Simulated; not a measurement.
Si4NH12F: geometry relaxation (part 2 of 2)

The same run, continued: Si4NH12F; RKS PBE0-D4/def2-TZVP. The geometry is a transition state displaced along its imaginary mode. The reaction was set up to form Si1–N7 and Si2–H6 and to break Si1–Si2 and H6–N7 (atoms counted from 1 in the order of the input); sticks are drawn by distance alone.

Geometry of the input (Å):
```
Si -1.0989  -0.1814  0.3087
Si 1.9139  0.2463  -0.5148
Si -1.2842  1.0938  -1.6057
Si -0.0142  0.4838  2.2264
F  -2.5848  -0.7550  0.6994
H  0.4875  -1.5723  -0.3534
N  -0.3840  -1.9073  -0.1748
H  1.8120  1.6781  -0.9063
H  2.9691  0.2297  0.5493
H  2.6756  -0.3672  -1.6956
H  -0.7249  2.4279  -1.2884
H  -0.5556  0.4569  -2.7350
H  -2.7182  1.2302  -1.9925
H  -0.9950  0.8563  3.2864
H  0.8024  -0.6563  2.7333
H  0.8400  1.6484  1.8963
H  -0.3686  -2.5900  0.5788
H  -0.7719  -2.3218  -1.0122
```

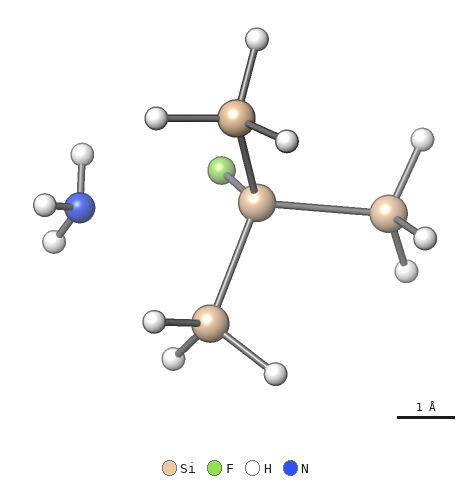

*The geometry at step 29 of the log (ball-and-stick view, seen at a tilt).*

Trajectory as extended XYZ (Å, eV, eV/Å), 12 of the 52 frames kept, from step=1 to step=52:
```
18
Properties=species:S:1:pos:R:3:forces:R:3 step=1 energy=-35898.40798
Si   -1.0989   -0.1814    0.3087    0.2870  -0.3146  -0.0999
Si    1.9139    0.2463   -0.5148   -0.0394   0.0892  -0.1591
Si   -1.2842    1.0938   -1.6057    0.0333   0.1099  -0.0770
Si   -0.0142    0.4838    2.2264    0.0852   0.0780   0.0496
F    -2.5848   -0.7550    0.6994    0.2208  -0.0480  -0.0847
H     0.4875   -1.5723   -0.3534    3.9837   1.1125  -0.8280
N    -0.3840   -1.9073   -0.1748   -3.9640  -1.3777   0.9798
H     1.8120    1.6781   -0.9063    0.1139   0.2467  -0.0547
H     2.9691    0.2297    0.5493    0.0130   0.0341   0.1121
H     2.6756   -0.3672   -1.6956   -0.3211   0.0501   0.2305
H    -0.7249    2.4279   -1.2884   -0.0051   0.0268  -0.0544
H    -0.5556    0.4569   -2.7350   -0.0297   0.0131  -0.0195
H    -2.7182    1.2302   -1.9925   -0.0127   0.0294  -0.0230
H    -0.9950    0.8563    3.2864    0.0147   0.0188   0.0794
H     0.8024   -0.6563    2.7333   -0.0358   0.0255  -0.0120
H     0.8400    1.6484    1.8963    0.0002   0.0410   0.0785
H    -0.3686   -2.5900    0.5788   -0.1170  -0.0069  -0.0377
H    -0.7719   -2.3218   -1.0122   -0.2269  -0.1280  -0.0801
18
Properties=species:S:1:pos:R:3:forces:R:3 step=6 energy=-35899.20673
Si   -0.6128   -0.1168    0.1904    0.0198  -0.0310   0.0626
Si    1.7101    0.2534   -0.4508    0.1013   0.0984  -0.1545
Si   -1.3217    1.2566   -1.5774    0.0134  -0.0764  -0.0199
Si   -0.0891    0.6838    2.3306   -0.0909  -0.0393  -0.0054
F    -2.0894   -0.8329    0.5815    0.3749  -0.2068  -0.1739
H     0.7851   -2.2511   -0.7360   -0.7694   0.3014   0.3143
N    -0.1518   -2.0871   -0.3239    0.1486  -0.3429  -0.3165
H     1.9023    1.6362   -0.9861    0.0757  -0.0649  -0.0129
H     2.7404    0.0655    0.6210   -0.0296  -0.0300  -0.0172
H     2.1207   -0.7084   -1.5504   -0.0103   0.1203   0.1054
H    -0.7637    2.6150   -1.3416   -0.0284   0.0215  -0.0065
H    -0.6899    0.7335   -2.8310   -0.0540   0.0331   0.0316
H    -2.7935    1.3510   -1.8203    0.0904  -0.0009   0.0509
H    -1.1996    1.0331    3.2750    0.1329  -0.0288  -0.0939
H     0.7446   -0.3921    2.9609   -0.0783   0.0735   0.0190
H     0.8072    1.8608    2.1387   -0.0315   0.0041   0.0401
H    -0.2441   -2.6724    0.5029   -0.0059   0.0548   0.0346
H    -0.8545   -2.4281   -0.9835    0.1413   0.1139   0.1421
18
Properties=species:S:1:pos:R:3:forces:R:3 step=10 energy=-35899.29044
Si   -0.5225   -0.1588    0.1873   -0.0573  -0.0523   0.0690
Si    1.7981    0.2001   -0.4292   -0.0176  -0.0188   0.0280
Si   -1.3392    1.2179   -1.5123   -0.0127   0.0464   0.0170
Si   -0.1554    0.7892    2.3048   -0.0103   0.0072  -0.0595
F    -1.9315   -0.9696    0.6374    0.0398   0.0206   0.0327
H     0.6886   -2.1749   -1.0285    0.0192  -0.0693  -0.1070
N    -0.1364   -2.0990   -0.4455    0.0092   0.1454   0.1245
H     2.0961    1.5995   -0.8422    0.0129   0.0149  -0.0158
H     2.7773   -0.1555    0.6440    0.0223  -0.0125  -0.0020
H     2.1576   -0.6915   -1.5892    0.0586   0.0283  -0.0162
H    -0.7431    2.5692   -1.3234   -0.0026  -0.0075  -0.0169
H    -0.8922    0.7108   -2.8434    0.0028  -0.0114  -0.0143
H    -2.8227    1.3408   -1.5522    0.0004   0.0047  -0.0042
H    -1.3460    1.2520    3.0710    0.0064  -0.0018   0.0047
H     0.5496   -0.2400    3.1286   -0.0202   0.0122   0.0116
H     0.7941    1.9271    2.1342   -0.0058   0.0059   0.0154
H    -0.0160   -2.6705    0.3834    0.0386  -0.0479   0.0521
H    -0.9561   -2.4470   -0.9250   -0.0839  -0.0643  -0.1191
18
Properties=species:S:1:pos:R:3:forces:R:3 step=15 energy=-35899.44282
Si   -0.3946   -0.1803    0.3132   -0.3156  -0.1493   0.1804
Si    1.8890    0.0559   -0.2828    0.1610   0.1624  -0.0207
Si   -1.3246    1.0822   -1.4259   -0.0079  -0.0199  -0.0347
Si   -0.2030    1.0748    2.3212    0.0463  -0.0475  -0.0252
F    -1.5179   -1.1828    1.0430    0.3979   0.1748  -0.1645
H     0.3222   -2.0733   -1.6519   -0.1972   0.0093   0.3029
N    -0.2317   -2.1136   -0.7932    0.3640  -0.2360  -0.2348
H     2.0716    1.5392   -0.4557    0.0203  -0.2516  -0.0042
H     2.8626   -0.3928    0.7614   -0.0530  -0.0099  -0.0641
H     2.3020   -0.6182   -1.5752   -0.1125   0.0990   0.2353
H    -0.6893    2.4286   -1.3892   -0.0182  -0.0161   0.0025
H    -1.0275    0.4811   -2.7677   -0.0197   0.0069   0.0957
H    -2.8037    1.2501   -1.3345    0.0402  -0.0216   0.0171
H    -1.4695    1.6217    2.8913    0.0417  -0.0124  -0.0420
H     0.3620    0.1015    3.3112   -0.0588   0.0851  -0.0100
H     0.7895    2.1816    2.2064   -0.0249   0.0412   0.0023
H     0.2168   -2.7832   -0.1620   -0.2003   0.2269  -0.2398
H    -1.1535   -2.4727   -1.0097   -0.0633  -0.0416   0.0039
18
Properties=species:S:1:pos:R:3:forces:R:3 step=20 energy=-35899.79222
Si   -0.1948    0.0085    0.5533   -0.0254   0.1624   0.0189
Si    2.0580   -0.1068   -0.0646    0.0178   0.0258   0.0083
Si   -1.4073    1.0136   -1.1791    0.0232   0.0001  -0.0486
Si   -0.2613    1.4719    2.3951    0.0395   0.0359   0.0155
F    -0.8269   -1.3506    1.1657   -0.0101  -0.0947  -0.0584
H     0.1322   -2.3420   -2.3352   -0.0342   0.0209   0.1413
N    -0.3102   -2.2422   -1.4263    0.1328  -0.2035   0.0574
H     2.5030    1.3073   -0.2347   -0.0105  -0.0279   0.0097
H     2.8924   -0.7254    1.0030   -0.0047  -0.0153  -0.0045
H     2.3048   -0.8259   -1.3411    0.0171  -0.0244  -0.0066
H    -0.9621    2.4400   -1.2125   -0.0397  -0.0395   0.0204
H    -1.1483    0.4213   -2.5194   -0.0117   0.0207   0.0345
H    -2.8763    0.9917   -0.9237    0.0410  -0.0156   0.0169
H    -1.6495    1.9058    2.7198    0.0160  -0.0052  -0.0060
H     0.3104    0.7950    3.5936   -0.0078   0.0235  -0.0013
H     0.5573    2.6846    2.1084   -0.0312  -0.0070   0.0026
H     0.1470   -2.8868   -0.7830   -0.1133   0.1274  -0.2105
H    -1.2679   -2.5599   -1.5195    0.0013   0.0166   0.0105
18
Properties=species:S:1:pos:R:3:forces:R:3 step=24 energy=-35899.81128
Si   -0.1438    0.0612    0.5816    0.0062  -0.0843  -0.0119
Si    2.1149   -0.1405   -0.0114   -0.0125   0.0039   0.0251
Si   -1.4200    1.0021   -1.1400   -0.0562   0.0880   0.0344
Si   -0.2512    1.5540    2.3968    0.0049   0.0250  -0.0034
F    -0.7722   -1.3290    1.1355    0.0313   0.0666   0.0092
H     0.1024   -2.3722   -2.4339   -0.0270   0.0170   0.0850
N    -0.3245   -2.2740   -1.5184   -0.0409  -0.1149  -0.0386
H     2.6480    1.2447   -0.1618   -0.0088  -0.0242   0.0050
H     2.8834   -0.8182    1.0716   -0.0128   0.0110  -0.0177
H     2.3419   -0.8742   -1.2832    0.0051   0.0014  -0.0041
H    -1.1480    2.4742   -1.1311   -0.0275  -0.0933  -0.0062
H    -1.1198    0.4766   -2.4962    0.0062   0.0091   0.0027
H    -2.8730    0.8043   -0.8500    0.0883  -0.0044  -0.0324
H    -1.6621    1.9091    2.7132   -0.0036   0.0030   0.0101
H     0.3717    0.9724    3.6179    0.0052   0.0031  -0.0085
H     0.4771    2.8061    2.0428   -0.0149  -0.0288  -0.0005
H     0.0814   -2.9827   -0.9150   -0.0255   0.0825  -0.0581
H    -1.3060   -2.5140   -1.6187    0.0825   0.0393   0.0098
18
Properties=species:S:1:pos:R:3:forces:R:3 step=29 energy=-35899.84605
Si   -0.0951    0.0458    0.6558   -0.0230   0.1002  -0.1022
Si    2.1499   -0.1893    0.0221    0.0166  -0.0280   0.0797
Si   -1.3401    0.8773   -1.1460   -0.2255  -0.0833  -0.2494
Si   -0.2160    1.6110    2.3985    0.0427  -0.0015   0.0755
F    -0.6961   -1.3406    1.2476    0.0429   0.0261  -0.0330
H    -0.0169   -2.1970   -2.4182    0.0230   0.0262  -0.0129
N    -0.5299   -2.1124   -1.5494   -0.0442  -0.1833   0.0703
H     2.7258    1.1734   -0.1693   -0.0451  -0.0279   0.0043
H     2.9184   -0.8761    1.0980    0.0278   0.0076  -0.0238
H     2.3243   -0.9534   -1.2431   -0.0133  -0.0017   0.0092
H    -1.5776    2.3530   -0.9507    0.0317  -0.2337  -0.0317
H    -0.6524    0.6954   -2.4722   -0.1439   0.0757   0.2962
H    -2.6879    0.1976   -1.1773    0.3157   0.1775  -0.0189
H    -1.6272    1.8921    2.7838    0.0106  -0.0122  -0.0134
H     0.5161    1.1326    3.6043   -0.0075   0.0275   0.0097
H     0.4079    2.8854    1.9401   -0.0108  -0.0341  -0.0107
H    -0.1223   -2.7730   -0.8912   -0.1357   0.1219  -0.1224
H    -1.4807   -2.4218   -1.7329    0.1381   0.0429   0.0736
18
Properties=species:S:1:pos:R:3:forces:R:3 step=33 energy=-35899.86799
Si   -0.0742    0.0649    0.6453   -0.0389  -0.0665   0.0552
Si    2.1741   -0.1791    0.0376    0.0077   0.0048   0.0096
Si   -1.3392    0.8508   -1.1623   -0.0122  -0.0355   0.0047
Si   -0.1966    1.5999    2.4158    0.0142   0.0321  -0.0041
F    -0.6519   -1.3400    1.2294    0.0274   0.0476  -0.0412
H     0.0295   -2.2727   -2.3710   -0.0865   0.0013   0.0994
N    -0.5826   -2.0940   -1.5815    0.0664  -0.0174  -0.0234
H     2.7112    1.1842   -0.2315   -0.0006  -0.0045  -0.0087
H     2.9670   -0.7880    1.1411    0.0043   0.0041  -0.0029
H     2.3546   -1.0076   -1.1853   -0.0043  -0.0038   0.0033
H    -1.6659    2.2906   -0.9315   -0.0005   0.0017  -0.0044
H    -0.6072    0.7622   -2.4511    0.0078   0.0080  -0.0031
H    -2.6271    0.1121   -1.2481   -0.0040   0.0118  -0.0046
H    -1.6077    1.8572    2.8157    0.0038  -0.0089  -0.0027
H     0.5590    1.1364    3.6118    0.0001   0.0013  -0.0021
H     0.3989    2.8819    1.9446   -0.0021  -0.0002   0.0098
H    -0.3158   -2.7151   -0.8255   -0.0190   0.0289  -0.0659
H    -1.5259   -2.3437   -1.8538    0.0366  -0.0046  -0.0189
18
Properties=species:S:1:pos:R:3:forces:R:3 step=38 energy=-35899.87653
Si   -0.0659    0.0558    0.6724   -0.0038  -0.0080  -0.0073
Si    2.1772   -0.1737    0.0374    0.0020   0.0057   0.0023
Si   -1.3404    0.8253   -1.1383    0.0037  -0.0092   0.0032
Si   -0.1833    1.6015    2.4343   -0.0007   0.0003   0.0011
F    -0.6194   -1.3622    1.2437    0.0005   0.0052  -0.0022
H     0.1764   -2.3031   -2.2072    0.0064  -0.0010   0.0046
N    -0.6196   -2.0744   -1.6252   -0.0028   0.0045   0.0008
H     2.6602    1.1718   -0.3809    0.0000  -0.0003  -0.0065
H     3.0241   -0.6478    1.1660    0.0021  -0.0003   0.0002
H     2.3492   -1.1121   -1.1053   -0.0002  -0.0011   0.0049
H    -1.6694    2.2639   -0.8959   -0.0017   0.0019   0.0020
H    -0.5985    0.7607   -2.4228   -0.0007   0.0032  -0.0020
H    -2.6300    0.0924   -1.2336    0.0011   0.0019  -0.0006
H    -1.5919    1.8375    2.8540    0.0012  -0.0005  -0.0002
H     0.5989    1.1584    3.6206    0.0009  -0.0010   0.0012
H     0.3859    2.8877    1.9437   -0.0008  -0.0002   0.0008
H    -0.5978   -2.6803   -0.8140    0.0017  -0.0035   0.0098
H    -1.4556   -2.3015   -2.1490   -0.0088   0.0024  -0.0120
18
Properties=species:S:1:pos:R:3:forces:R:3 step=43 energy=-35899.87763
Si   -0.0591    0.0544    0.6745    0.0006  -0.0258  -0.0277
Si    2.1830   -0.1671    0.0295    0.0335   0.0100  -0.0018
Si   -1.3381    0.8226   -1.1345    0.0006  -0.0029   0.0097
Si   -0.1816    1.5896    2.4441    0.0038  -0.0046   0.0057
F    -0.6007   -1.3727    1.2368   -0.0018   0.0200   0.0035
H     0.2234   -2.3276   -2.1055   -0.1168   0.0166   0.0577
N    -0.6364   -2.0639   -1.6345   -0.0125  -0.0866  -0.0366
H     2.6294    1.1548   -0.4981   -0.0112  -0.0378   0.0063
H     3.0581   -0.5338    1.1793   -0.0194   0.0041  -0.0319
H     2.3617   -1.1897   -1.0411   -0.0045   0.0326   0.0331
H    -1.6716    2.2588   -0.8790    0.0014  -0.0018  -0.0027
H    -0.5952    0.7734   -2.4192   -0.0036   0.0008   0.0033
H    -2.6270    0.0891   -1.2340    0.0045   0.0018   0.0002
H    -1.5911    1.8188    2.8641    0.0033   0.0030   0.0012
H     0.6022    1.1371    3.6257   -0.0032   0.0010   0.0040
H     0.3875    2.8797    1.9637   -0.0041  -0.0011  -0.0015
H    -0.7356   -2.6507   -0.8115    0.0069   0.0598  -0.1151
H    -1.4086   -2.2729   -2.2605    0.1224   0.0109   0.0928
18
Properties=species:S:1:pos:R:3:forces:R:3 step=47 energy=-35899.87864 accepted=F
Si   -0.0568    0.0528    0.6714    0.0059   0.0046  -0.0209
Si    2.1855   -0.1631    0.0264   -0.0052   0.0021   0.0036
Si   -1.3419    0.8234   -1.1310   -0.0032   0.0026   0.0152
Si   -0.1766    1.5862    2.4440   -0.0049  -0.0028   0.0032
F    -0.6015   -1.3723    1.2316   -0.0041  -0.0108   0.0197
H     0.2459   -2.3457   -2.0431   -0.0498   0.0123   0.0249
N    -0.6377   -2.0643   -1.6333    0.0001  -0.0542  -0.0235
H     2.6208    1.1515   -0.5211    0.0024   0.0033  -0.0024
H     3.0652   -0.5104    1.1758    0.0032  -0.0011   0.0015
H     2.3676   -1.1965   -1.0296    0.0007  -0.0019  -0.0020
H    -1.6752    2.2579   -0.8675   -0.0024   0.0039  -0.0081
H    -0.6083    0.7799   -2.4210    0.0029  -0.0029   0.0004
H    -2.6297    0.0878   -1.2244    0.0017   0.0005  -0.0009
H    -1.5859    1.8206    2.8622    0.0009   0.0007   0.0000
H     0.6020    1.1311    3.6282    0.0005  -0.0006  -0.0009
H     0.3957    2.8760    1.9666    0.0005  -0.0021  -0.0018
H    -0.8042   -2.6523   -0.8239    0.0121   0.0358  -0.0417
H    -1.3646   -2.2625   -2.3116    0.0387   0.0106   0.0339
18
Properties=species:S:1:pos:R:3:forces:R:3 step=52 energy=-35899.87888
Si   -0.0572    0.0520    0.6714   -0.0017  -0.0028   0.0025
Si    2.1848   -0.1616    0.0248    0.0002   0.0001  -0.0005
Si   -1.3427    0.8230   -1.1304    0.0000  -0.0002  -0.0005
Si   -0.1760    1.5841    2.4450    0.0001  -0.0007  -0.0003
F    -0.6010   -1.3730    1.2353    0.0016   0.0034  -0.0016
H     0.2489   -2.3534   -2.0289   -0.0012   0.0006   0.0011
N    -0.6372   -2.0626   -1.6347   -0.0020  -0.0038  -0.0007
H     2.6174    1.1529   -0.5260   -0.0003  -0.0006   0.0001
H     3.0670   -0.5054    1.1735   -0.0004   0.0002  -0.0003
H     2.3676   -1.1966   -1.0298    0.0004   0.0000   0.0003
H    -1.6788    2.2576   -0.8714    0.0002  -0.0003  -0.0001
H    -0.6053    0.7780   -2.4182   -0.0003   0.0002  -0.0002
H    -2.6291    0.0852   -1.2261    0.0001   0.0001   0.0000
H    -1.5847    1.8208    2.8635    0.0001   0.0002   0.0001
H     0.6024    1.1266    3.6284   -0.0001   0.0001   0.0001
H     0.3987    2.8728    1.9676    0.0000   0.0001   0.0003
H    -0.8192   -2.6413   -0.8235    0.0014   0.0017  -0.0012
H    -1.3555   -2.2591   -2.3207    0.0016   0.0014   0.0008
```

Summary:

- outcome: converged
- total energy: −35899.8789 eV
- mean-field energy: −35899.4411 eV
- dispersion energy: −0.4378 eV
- SCF solution under orbital rotations: stable
- largest force (length of the vector) at the end: 0.004 eV/Å
- dipole moment: 2.26 D
- hardware: 4 CPU threads and a GPU, shared host
- wall time: 67 s (CPU time 2.1 min)
- peak memory: 0.97 GiB

Hardware used: one NVIDIA H100 GPU, with 4 threads of AMD EPYC 7R13. The machine and GPU were shared with other jobs. The program was a development build.
